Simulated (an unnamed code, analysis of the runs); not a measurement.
# Scatterers in a linear C chain, part 4 of 5

Aim: how strongly do single defects scatter electrons in this chain?

unnamed code; DFT LDA, plane waves, PAW; relaxation of a chain's period (the session's first sound run).

So far, transmission at the energy nearest the Fermi level, one spin: step 5 (transmission between the leads, 18 atoms, defect HH set …) 0.0329; step 8 (17 atoms, defect H set into the chain) 0.168.

**9. Conductance and thermopower from T(E), 17 atoms**

This step: Landauer integrals over the computed T(E), interpolated linearly between its energies (analysis of the runs above).

Numbers from this step:

```yaml
conductance_at_300_k_interpolated_from_t_e: 0.1681 G₀
thermopower_at_300_k: 0.4548 μV/K
lorenz_number_over_l0: 0.9990
```

T(E) held rigid; rough near sharp steps of T(E). Table of conductance at 300 K by shift of the leads' level:

| shift of the leads' level (eV) | conductance at 300 K (G₀) |
| --- | --- |
| -1.50 | 0.128 |
| -1.25 | 0.145 |
| -1.00 | 0.158 |
| -0.75 | 0.166 |
| -0.50 | 0.170 |
| -0.25 | 0.170 |
| 0.00 | 0.168 |
| 0.25 | 0.165 |
| 0.50 | 0.162 |
| 0.75 | 0.160 |
| 1.00 | 0.160 |
| 1.25 | 0.162 |
| 1.50 | 0.169 |

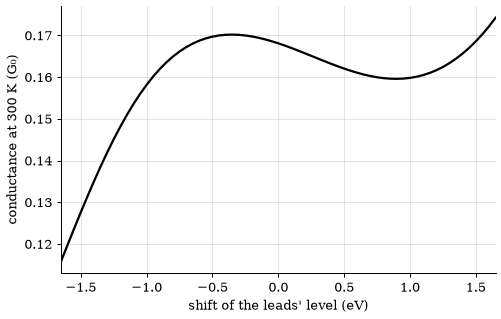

Conductance at 300 K against shift of the leads' level.

T(E) held rigid; rough near sharp steps of T(E). Table of thermopower at 300 K by shift of the leads' level:

| shift of the leads' level (eV) | thermopower at 300 K (μV/K) |
| --- | --- |
| -1.50 | -4.38 |
| -1.25 | -3.13 |
| -1.00 | -1.94 |
| -0.75 | -0.988 |
| -0.50 | -0.299 |
| -0.25 | 0.168 |
| 0.00 | 0.455 |
| 0.25 | 0.567 |
| 0.50 | 0.493 |
| 0.75 | 0.230 |
| 1.00 | -0.204 |
| 1.25 | -0.771 |
| 1.50 | -1.41 |

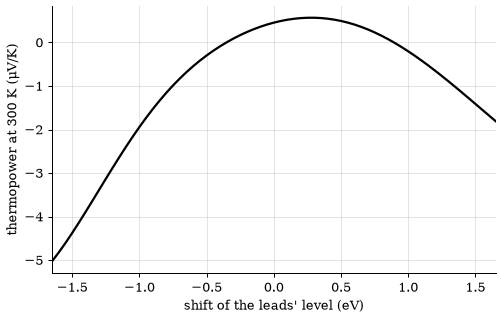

Thermopower at 300 K, plotted against shift of the leads' level.

The two levels move by half the bias each and T(E) is held rigid. The current from the zero-bias T(E) by bias:

| bias (V) | current from the zero-bias T(E) (μA) |
| --- | --- |
| 0.000 | 0 |
| 0.100 | 1.30 |
| 0.200 | 2.60 |
| 0.300 | 3.91 |
| 0.400 | 5.21 |
| 0.500 | 6.51 |
| 0.600 | 7.80 |
| 0.700 | 9.10 |
| 0.800 | 10.4 |
| 0.900 | 11.7 |
| 1.000 | 13.0 |
| 1.100 | 14.3 |
| 1.200 | 15.5 |
| 1.300 | 16.8 |
| 1.400 | 18.1 |
| 1.500 | 19.3 |
| 1.600 | 20.6 |
| 1.700 | 21.9 |
| 1.800 | 23.1 |
| 1.900 | 24.4 |
| 2.000 | 25.6 |

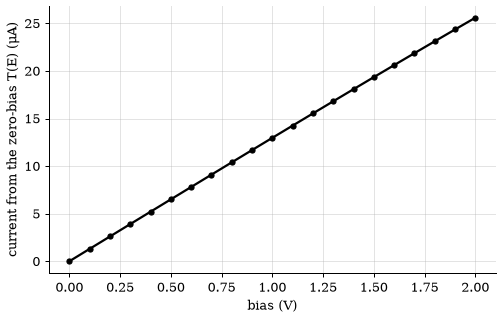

Current from the zero-bias T(E), plotted against bias.

The thermopower is 0.455 μV/K. The Lorenz ratio is 1.00, where the Wiedemann-Franz law gives 1. Moving the level by up to 0.1 eV either way gives 0.36 to 0.52 μV/K.

**10. Relaxation of the scattering region, 16 atoms, defect one C replaced by N**

This step: DFT LDA, plane waves, PAW; relaxation of a junction in a chain, ends held (unnamed code).

System of this step: linear C chain, one C replaced by N. The cell holds 16 atoms: 15 C and 1 N. Cell: a = 7.500 Å, b = 7.500 Å, c = 20.317 Å, α = 90.0°, β = 90.0°, γ = 90.0°. Regions: held atoms, 7 atoms (7 C); free atoms, 9 atoms (8 C and 1 N). Vacuum lies along a and b. The structure's axis is c.

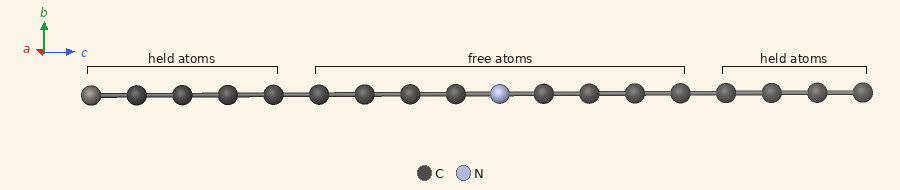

The cell of this step (carbon dark grey, nitrogen light blue). Some periodic images of atoms are drawn too.

9 atoms at the defect are free to relax, while 7 stay where the perfect chain has them, so that the ends still repeat as a lead.

Contents of input.yaml:

```yaml
crystal:
  lattice:
    - [7.5, 0.0, 0.0]
    - [0.0, 7.5, 0.0]
    - [0.0, 0.0, 20.3167574274]
  atoms:
    - { symbol: C, position: [0.5, 0.5, 0.0] }
    - { symbol: C, position: [0.5, 0.5, 0.062776865] }
    - { symbol: C, position: [0.5, 0.5, 0.12555373] }
    - { symbol: C, position: [0.5, 0.5, 0.188330595] }
    - { symbol: C, position: [0.5, 0.5, 0.25110746] }
    - { symbol: C, position: [0.5, 0.5, 0.313884325] }
    - { symbol: C, position: [0.5, 0.5, 0.37666119] }
    - { symbol: C, position: [0.5, 0.5, 0.439438055] }
    - { symbol: "N", position: [0.5, 0.5, 0.5] }
    - { symbol: C, position: [0.5, 0.5, 0.560561945] }
    - { symbol: C, position: [0.5, 0.5, 0.62333881] }
    - { symbol: C, position: [0.5, 0.5, 0.686115675] }
    - { symbol: C, position: [0.5, 0.5, 0.74889254] }
    - { symbol: C, position: [0.5, 0.5, 0.811669405] }
    - { symbol: C, position: [0.5, 0.5, 0.87444627] }
    - { symbol: C, position: [0.5, 0.5, 0.937223135] }
kpoints:
  mp_grid: { grid: [1, 1, 3] }
scf:
  occupations: { method: fermi_dirac, width: 0.05 }
hamiltonian:
  xc: lda
relax:
  constraints: [{ sites: [0, 1, 2, 3, 13, 14, 15] }]
  f_tol: 0.03
  max_steps: 40
```

On the command line:

```sh
dft run input.yaml --threads 4 --pin off --max-ram 8192MiB --backend cpu --events-out ev --progress --plain --runs-dir out
```

Numbers of over 12 decimals in the logs are rounded to 6 here.

Output:

```text
[...]
Crystal: 16 atoms, lattice volume = 1142.818 Å³
Basis set: ecut = 420 eV, 22363 PW (Γ)
Bands: 49, of which v1, the nominal top of the filled ones, is band 33 counted from 1 (32 counted from 0)
Symmetry: 16 space group operations
[...]
k-points: 2 of 3
[...]
SCF iter   1: F=—  HF=-4000.105049 eV  |F-HF|=—  |Δ(HF+E_count)|=         —  Δρ=5.34e-3  dr2=4.59e-1  ethr=1.77e-3  ⟨swp⟩=15.0  Hψ=713  notcnv=0  defer=10
[...]
SCF iter   7: F=-4000.099214 eV  HF=-4000.099214 eV  |F-HF|=2.94e-7  |Δ(HF+E_count)|=   5.04e-5  Δρ=3.63e-5  dr2=1.15e-5  ethr=3.46e-8  ⟨swp⟩=4.0  Hψ=376  notcnv=0
SCF 1 converged in 7 iterations: F = -4000.099214 eV  dr2 = 1.15e-5
[...]
relax step   1: F+E_penalty+E_count = -4000.09921355 eV  Δ(F+E_penalty+E_count) = +0.000e0 eV  max|allowed force component| = 1.210e0 eV/Å  Δτ_max = 0.0000 Å  (7 SCF iters, dr2 threshold 2.25e-5 eV, accepted)
[...]
SCF iter   5: F=-4000.113699 eV  HF=-4000.113741 eV  |F-HF|=4.24e-5  |Δ(HF+E_count)|=   4.31e-5  Δρ=4.67e-5  dr2=5.58e-5  ethr=1.41e-7  ⟨swp⟩=3.0  Hψ=338  notcnv=0
SCF 2 converged in 5 iterations: F = -4000.113699 eV  dr2 = 5.58e-5
[...]
relax step   2: F+E_penalty+E_count = -4000.11369868 eV  Δ(F+E_penalty+E_count) = -1.449e-2 eV  max|allowed force component| = 3.951e-1 eV/Å  Δτ_max = 0.0099 Å  (5 SCF iters, dr2 threshold 9.15e-5 eV, accepted)
SCF iter   1: F=—  HF=-4000.117230 eV  |F-HF|=—  |Δ(HF+E_count)|=         —  Δρ=5.08e-4  dr2=4.29e-3  ethr=3.07e-5  ⟨swp⟩=2.5  Hψ=196  notcnv=0  defer=20
[...]
SCF iter   6: F=-4000.115752 eV  HF=-4000.115751 eV  |F-HF|=6.28e-7  |Δ(HF+E_count)|=   4.41e-7  Δρ=5.79e-6  dr2=3.61e-7  ethr=1.50e-8  ⟨swp⟩=4.0  Hψ=275  notcnv=0
SCF 3 converged in 6 iterations: F = -4000.115752 eV  dr2 = 3.61e-7
relax step   3: F+E_penalty+E_count = -4000.11575187 eV  Δ(F+E_penalty+E_count) = -2.053e-3 eV  max|allowed force component| = 3.901e-2 eV/Å  Δτ_max = 0.0034 Å  (6 SCF iters, dr2 threshold 9.76e-6 eV, accepted)
SCF iter   1: F=—  HF=-4000.116115 eV  |F-HF|=—  |Δ(HF+E_count)|=         —  Δρ=3.33e-5  dr2=1.27e-5  ethr=4.61e-7  ⟨swp⟩=1.0  Hψ=130  notcnv=0  defer=20
[...]
SCF iter   5: F=-4000.115768 eV  HF=-4000.115768 eV  |F-HF|=3.68e-8  |Δ(HF+E_count)|=   2.34e-8  Δρ=1.34e-6  dr2=5.65e-8  ethr=1.54e-10  ⟨swp⟩=4.0  Hψ=289  notcnv=0
SCF 4 converged in 5 iterations: F = -4000.115768 eV  dr2 = 5.65e-8
relax step   4: F+E_penalty+E_count = -4000.11576789 eV  Δ(F+E_penalty+E_count) = -1.603e-5 eV  max|allowed force component| = 6.837e-3 eV/Å  Δτ_max = 0.0003 Å  (5 SCF iters, accepted)
SCF converged after 5 iterations
Free energy (F): -4000.115768 eV
[...]
Internal energy: -4000.076268 eV  (E = F + TS)
E sigma→0 (E₀):  -4000.096018 eV
Entropy (-TS):   -0.039500 eV (-2.469 meV/atom)
Fermi energy:    -3.984439 eV
[...]
--- Forces (eV/Å), atoms counted from 1 ---
  atom   1  C      0.00000000     0.00000000     0.00000000
  atom   2  C      0.00000000     0.00000000    -0.15493540
  atom   3  C      0.00000000     0.00000000     0.33596362
  atom   4  C      0.00000000     0.00000000    -0.06722319
  atom   5  C      0.00000000     0.00000000    -0.00010340
  atom   6  C      0.00000000     0.00000000     0.00214134
  atom   7  C      0.00000000     0.00000000    -0.00174977
  atom   8  C      0.00000000     0.00000000    -0.00683735
  atom   9  N      0.00000000     0.00000000     0.00000000
  atom  10  C      0.00000000     0.00000000     0.00683735
  atom  11  C      0.00000000     0.00000000     0.00174977
  atom  12  C      0.00000000     0.00000000    -0.00214134
  atom  13  C      0.00000000     0.00000000     0.00010340
  atom  14  C      0.00000000     0.00000000     0.06722319
  atom  15  C      0.00000000     0.00000000    -0.33596362
  atom  16  C      0.00000000     0.00000000     0.15493540
  max |Σ_I F_I| component: 5.55e-17 eV/Å
--- Relaxed structure (4 steps of the walk, 4 accepted, 0 SCFs on fresh bases) ---
  F+E_penalty+E_count = -4000.11576789 eV   max|allowed force component| = 6.837e-3 eV/Å
  atoms:
    - { symbol: C, position: [0.5, 0.5, 0.0] }
    - { symbol: C, position: [0.5, 0.5, 0.062776865] }
    - { symbol: C, position: [0.5, 0.5, 0.12555373] }
    - { symbol: C, position: [0.5, 0.5, 0.188330595] }
    - { symbol: C, position: [0.5, 0.5, 0.251438] }
    - { symbol: C, position: [0.5, 0.5, 0.314006] }
    - { symbol: C, position: [0.5, 0.5, 0.377309] }
    - { symbol: C, position: [0.5, 0.5, 0.439582] }
    - { symbol: N, position: [0.5, 0.5, 0.5] }
    - { symbol: C, position: [0.5, 0.5, 0.560418] }
    - { symbol: C, position: [0.5, 0.5, 0.622691] }
    - { symbol: C, position: [0.5, 0.5, 0.685994] }
    - { symbol: C, position: [0.5, 0.5, 0.748562] }
    - { symbol: C, position: [0.5, 0.5, 0.811669] }
    - { symbol: C, position: [0.5, 0.5, 0.87444627] }
    - { symbol: C, position: [0.5, 0.5, 0.937223135] }
```

The job ended after 5 s (4 threads of AMD EPYC 9R14 (Zen 4), shared host; peak memory 1 GiB).

This run has no spin polarisation although its electron count is odd.

Step by step:

| step | energy less that of the first step (eV) | largest force component (eV/Å) |
| --- | --- | --- |
| 1 | 0.0000 | 1.2098 |
| 2 | -0.0145 | 0.3951 |
| 3 | -0.0165 | 0.0390 |
| 4 | -0.0166 | 0.0068 |

Forces are held to the 16 operations that the run works with; a distortion that breaks them can't arise in this run.

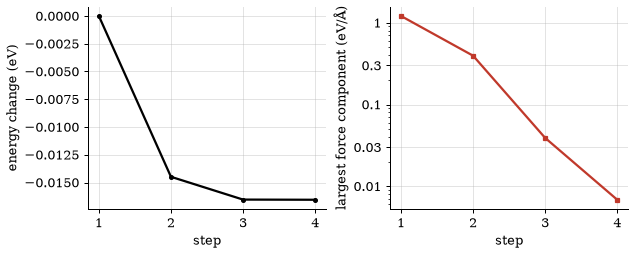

Energy and largest force along the relaxation.

The atoms that moved most (Å):

| atom | dx | dy | dz | length |
| --- | --- | --- | --- | --- |
| C11 | 0.000 | 0.000 | -0.013 | 0.013 |
| C7 | 0.000 | 0.000 | 0.013 | 0.013 |
| C13 | 0.000 | 0.000 | -0.007 | 0.007 |
| C5 | 0.000 | 0.000 | 0.007 | 0.007 |

This step gave:

* energy at zero smearing: -4000.0960 eV

The largest force component on a free atom ends at 0.007 eV/Å, under the limit of 0.03. N ends nearest to C at 1.23 Å and C at 1.23 Å.

**11. The open system, 16 atoms, defect one C replaced by N**

This step: DFT LDA, plane waves, PAW; transmission of a junction in a chain (unnamed code).

The transmission is computed for this geometry in the same way.

Contents of input.yaml:

```yaml
crystal:
  lattice:
    - [7.5, 0.0, 0.0]
    - [0.0, 7.5, 0.0]
    - [0.0, 0.0, 20.3167574274]
  atoms:
    - { symbol: C, position: [0.5, 0.5, 0.0] }
    - { symbol: C, position: [0.5, 0.5, 0.062776865] }
    - { symbol: C, position: [0.5, 0.5, 0.12555373] }
    - { symbol: C, position: [0.5, 0.5, 0.188330595] }
    - { symbol: C, position: [0.5, 0.5, 0.2514380141] }
    - { symbol: C, position: [0.5, 0.5, 0.3140064214] }
    - { symbol: C, position: [0.5, 0.5, 0.3773091272] }
    - { symbol: C, position: [0.5, 0.5, 0.4395819318] }
    - { symbol: "N", position: [0.5, 0.5, 0.5] }
    - { symbol: C, position: [0.5, 0.5, 0.5604180682] }
    - { symbol: C, position: [0.5, 0.5, 0.6226908728] }
    - { symbol: C, position: [0.5, 0.5, 0.6859935786] }
    - { symbol: C, position: [0.5, 0.5, 0.7485619859] }
    - { symbol: C, position: [0.5, 0.5, 0.811669405] }
    - { symbol: C, position: [0.5, 0.5, 0.87444627] }
    - { symbol: C, position: [0.5, 0.5, 0.937223135] }
kpoints:
  mp_grid: { grid: [1, 1, 6] }
scf:
  occupations: { method: fermi_dirac, width: 0.05 }
hamiltonian:
  xc: lda
output:
  transmission:
    e_range: [-2, 2]
    de: 0.035
    kmesh: [1, 1]
    reduced_basis: true
    leads: [[15, 0]]
  dos: { projected: true, e_range: [-4, 3] }
  write_potential: true
  write_density: true
  volumetric_format: npy
```

Output:

```text
[...]
Crystal: 16 atoms, lattice volume = 1142.818 Å³
Basis set: ecut = 420 eV, 22363 PW (Γ)
Bands: 49, of which v1, the nominal top of the filled ones, is band 33 counted from 1 (32 counted from 0)
Symmetry: 16 space group operations
[...]
k-points: 4 of 6
[...]
SCF iter   1: F=—  HF=-4000.091368 eV  |F-HF|=—  |Δ(HF+E_count)|=         —  Δρ=5.29e-3  dr2=4.53e-1  ethr=1.77e-3  ⟨swp⟩=13.5  Hψ=1340  notcnv=0  defer=20
[...]
SCF iter   7: F=-4000.085423 eV  HF=-4000.085422 eV  |F-HF|=4.81e-8  |Δ(HF+E_count)|=   7.55e-7  Δρ=1.46e-6  dr2=3.87e-8  ethr=1.54e-10  ⟨swp⟩=23.8  Hψ=1238  notcnv=0
SCF 1 converged in 7 iterations: F = -4000.085423 eV  dr2 = 3.87e-8
[...]
transmission: 26 of 156 steps passed
transmission: 52 of 156 steps passed
[...]
transmission: 156 of 156 steps passed
[...]
SCF converged after 7 iterations
Free energy (F): -4000.085423 eV
[...]
Internal energy: -4000.047078 eV  (E = F + TS)
E sigma→0 (E₀):  -4000.066250 eV
Entropy (-TS):   -0.038345 eV (-2.397 meV/atom)
Fermi energy:    -3.743467 eV
[...]
--- Band table (eV) ---
  k-point 0: bands = [... 29 lower, -6.3594, -4.2473, -4.2473, -4.0327, -4.0327, -1.3883, -1.3883, -1.0681, ... 12 higher]
  k-point 1: bands = [... 29 lower, -6.0987, -4.5761, -4.5761, -3.6889, -3.6889, -1.7634, -1.7634, -0.6808, ... 12 higher]
  k-point 2: bands = [... 29 lower, -5.7531, -4.9736, -4.9736, -3.2500, -3.2500, -2.2414, -2.2414, -0.1648, ... 12 higher]
  k-point 3: bands = [... 29 lower, -5.4572, -5.2867, -5.2867, -2.9139, -2.9139, -2.5909, -2.5909, 0.1752, ... 12 higher]
--- Transmission ---
  basis      : 497 plane waves across, 26 finite elements along
  points     : 1, standing for a mesh of 1 x 1
[...]
filled         : 69.0 meV over the level at which it is neutral
    channels       : 2.000000e0 a spin
[...]
junction   : crystal 0 to crystal 0, 0.11 to 19.15 Å
    transmission   : 1.840676e0 a spin
[...]
conductance    : 2.5348e14 S/m² at 300 K (2.5348e14 on every other energy)
[...]
resistance     : 3.1514e-4 Ω µm² beyond half of each lead's own
```

Elapsed: 10 s, on 4 threads; peak memory 1.6 GiB.

Numbers from this step:

| Item | Value |
| --- | --- |
| energy at zero smearing | -4000.0663 eV |
| transmission at the energy nearest the Fermi level, one spin | 1.841 |
| step of the lead's Hamiltonian | 11.8 meV |
| conductance of the junction | 1.840 G₀ |

Transmission, one spin against energy, zero at the Fermi level:

```
energy (eV)  transmission, one spin
    -2.0000                    1.89
    -1.7550                    1.89
    -1.5100                    1.90
    -1.2650                    1.90
    -0.9850                    1.89
    -0.7400                    1.89
    -0.4950                    1.88
    -0.2500                    1.86
    -0.0050                    1.84
     0.2400                    1.82
     0.4850                    1.80
     0.7650                    1.78
     1.0100                    1.77
     1.2550                    1.76
     1.5000                    1.76
     1.7450                    1.77
```

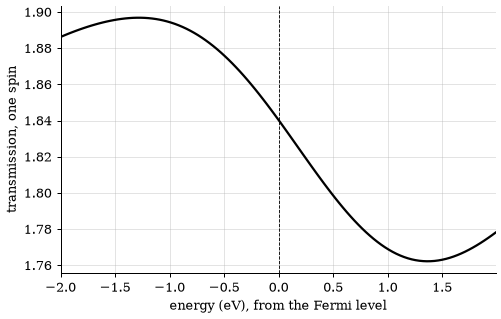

Transmission, one spin, plotted against energy.

The open channels of the lead, one spin stays at 2 for energy from -2 to 1.99 eV.

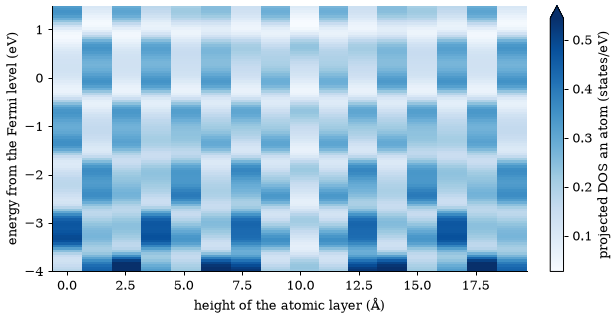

Projected DOS an atom over height of the atomic layer and energy from the Fermi level. Layers: C C C C C C C C N C C C C C C C (hydrogen named only where alone); broadened by a Gaussian of 0.15 eV, since few k-points sample the long cell.

The conductance is 1.84 G₀, with 2 channels a spin open in the lead. The lead's Hamiltonian steps by 11.8 meV, which the program lets pass, though it counts in the error estimate.

**12. Conductance and thermopower from T(E), 16 atoms**

This step: Landauer integrals over the computed T(E), interpolated linearly between its energies (analysis of the runs above).

This step gave:

| Quantity | Value |
| --- | --- |
| conductance at 300 K, interpolated from T(E) | 1.840 G₀ |
| thermopower at 300 K | 0.3297 μV/K |
| Lorenz number over L0 | 0.9993 |

T(E) held rigid; rough near sharp steps of T(E). Conductance at 300 K against shift of the leads' level:

| shift of the leads' level (eV) | conductance at 300 K (G₀) |
| --- | --- |
| -1.50 | 1.90 |
| -1.25 | 1.90 |
| -1.00 | 1.89 |
| -0.75 | 1.89 |
| -0.50 | 1.88 |
| -0.25 | 1.86 |
| 0.00 | 1.84 |
| 0.25 | 1.82 |
| 0.50 | 1.80 |
| 0.75 | 1.78 |
| 1.00 | 1.77 |
| 1.25 | 1.76 |
| 1.50 | 1.76 |

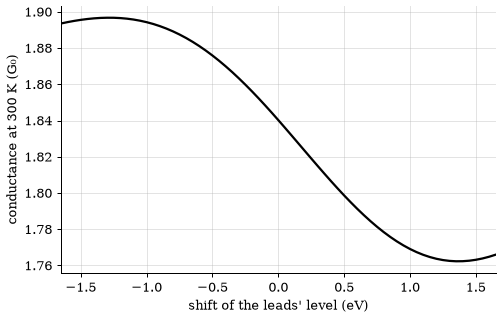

Conductance at 300 K against shift of the leads' level.

T(E) held rigid; rough near sharp steps of T(E). The thermopower at 300 K by shift of the leads' level:

```
shift of the leads' level (eV)  thermopower at 300 K (μV/K)
                         -1.50                      -0.0403
                         -1.25                      0.00757
                         -1.00                       0.0699
                         -0.75                        0.142
                         -0.50                        0.218
                         -0.25                        0.285
                          0.00                        0.330
                          0.25                        0.341
                          0.50                        0.313
                          0.75                        0.247
                          1.00                        0.154
                          1.25                       0.0486
                          1.50                      -0.0511
```

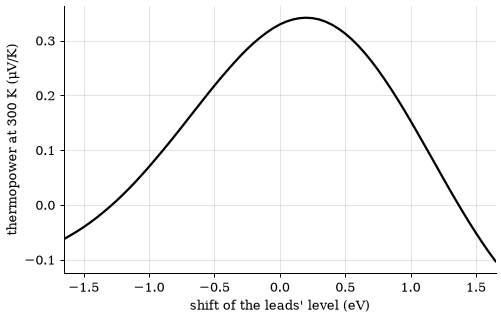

Thermopower at 300 K, plotted against shift of the leads' level.

(Part 4 of 5 ends here.)

[Logs are printed without paths, hosts, clocks, repeated set-up lines and the standing remarks that a program may print on its own settings, such as how far it seeks lower states.]

[Hosts, paths, dates, database ids (printed as entryN), source tags and the programs' standing remarks are cut or masked in the printed files.]
